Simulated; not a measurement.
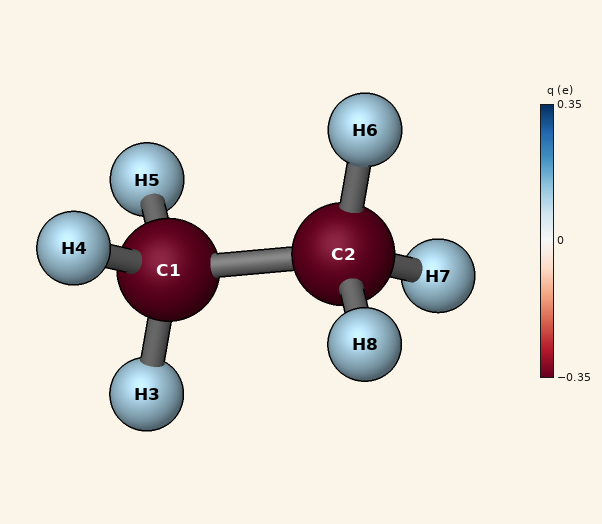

Atoms are coloured by their Mulliken charges. Computed geometry: PBE0-D4/def2-TZVP optimisation. No frequency run is at hand to confirm it as a minimum. Properties computed with RKS PBE0-D4/def2-TZVP.

Give the Mulliken charges atom by atom.

| atom | value (e) |
| --- | --- |
| C1 | −0.35 |
| C2 | −0.35 |
| H3 | 0.12 |
| H4 | 0.12 |
| H5 | 0.12 |
| H6 | 0.12 |
| H7 | 0.12 |
| H8 | 0.12 |

Mulliken values depend strongly on the basis set and can even reverse the polarity of a bond.

Timing: the PBE0-D4/def2-TZVP relaxation behind this (8 atoms in its input) needed 3.2 s on 2 threads of Arm Neoverse V2. The host was shared with other jobs. The program was a development build.
